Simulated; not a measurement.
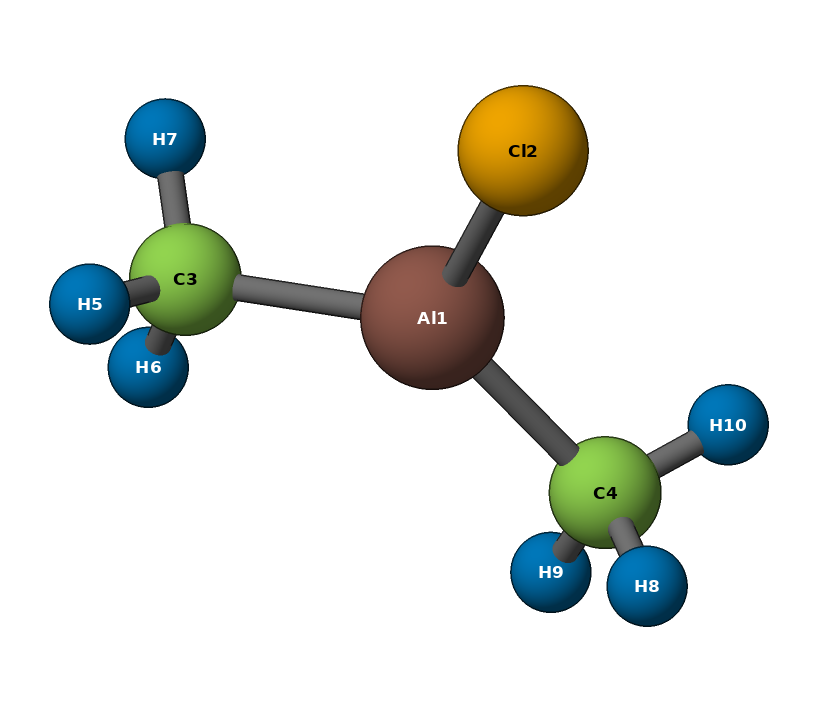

The questions are on Mulliken charges. The computed structure is the end point of a PBE0-D4/def2-TZVP optimisation. Method: RKS PBE0-D4/def2-TZVP.

**Which atom carries the highest charge (most positive or least negative)?**

Al1 (0.62 e).

**And the lowest?**

C3, C4 (−0.60 e).

Give the Mulliken charges atom by atom.

```
atom  value (e)
 Al1       0.62
 Cl2      −0.29
  C3      −0.60
  C4      −0.60
  H5       0.15
  H6       0.14
  H7       0.15
  H8       0.15
  H9       0.14
 H10       0.15
```

Mulliken values depend strongly on the basis set and can even reverse the polarity of a bond.

Run time: the PBE0-D4/def2-TZVP relaxation behind this (10 atoms in its input) needed 25 s of wall time on 8 threads of AMD EPYC 7B13. The host was shared, so the time is rough. The program was a development build.
